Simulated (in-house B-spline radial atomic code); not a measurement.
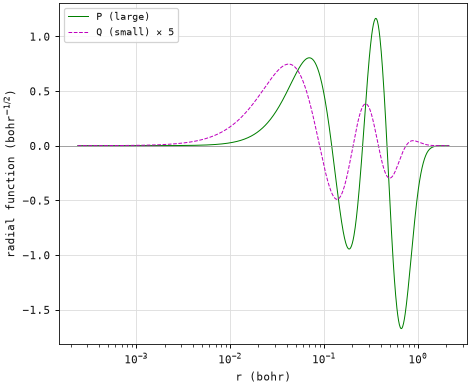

Po⁸¹⁺ (Z = 84, 3 electrons); electrons: [He] 6d1 (open shells shared over both j by 2j + 1). Method: Dirac-Hartree-Fock, average of configuration, Fermi nucleus, basis-set limit; computed with an in-house B-spline radial code.

The plot shows the large and small radial components of the 6d3/2 spinor.

Question: Read the plot.

Answer: The spinor has κ = 2: the large component has l = 2 and 3 radial nodes (r = 0.121, 0.258 and 0.469 bohr), the small one has l = 1. The small component carries 0.25 % of the norm; ⟨r⟩ = 0.605 bohr and the eigenvalue is −2601 eV.

Timing: the calculation behind this needed 0.33 s of wall time on one thread (processor not recorded).
